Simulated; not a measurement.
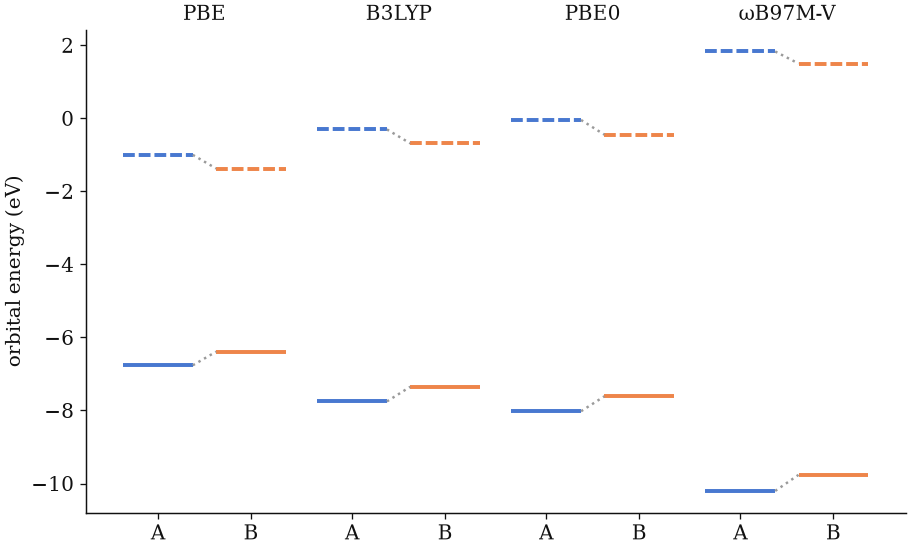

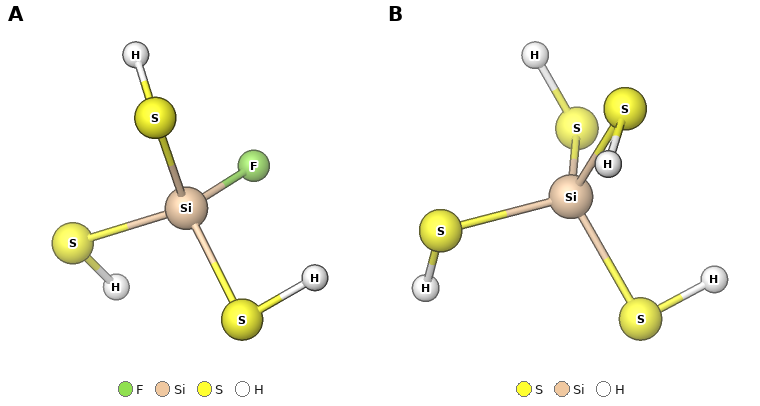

One change: A, SiH₃S₃F (SMILES F[Si](S)(S)S), becomes B, SiH₄S₄ (SMILES S[Si](S)(S)S). F on Si is replaced by SH. HOMO (solid) and LUMO (dashed) computed in def2-TZVPP at PBE0-D4/def2-TZVP geometries, both minima by their frequencies, gas phase. Empty levels above zero depend strongly on the basis.

What does the change do to HOMO and LUMO?

Answer. PBE: the HOMO rises by 0.37 eV, the LUMO falls by 0.37 eV, and the separation goes from 5.76 to 5.02 eV. B3LYP: the HOMO rises by 0.40 eV, the LUMO falls by 0.38 eV, and the separation goes from 7.45 to 6.67 eV. PBE0: the HOMO rises by 0.41 eV, the LUMO falls by 0.40 eV, and the separation goes from 7.98 to 7.17 eV. ωB97M-V: the HOMO rises by 0.44 eV, the LUMO falls by 0.33 eV, and the separation goes from 12.04 to 11.27 eV.

Do the functionals agree on the effect?

Answer. They agree on the direction for both levels; the HOMO shift lies between 0.37 and 0.44 eV and the LUMO shift between −0.40 and −0.33 eV, while the separations themselves differ by up to 6.3 eV between functionals.
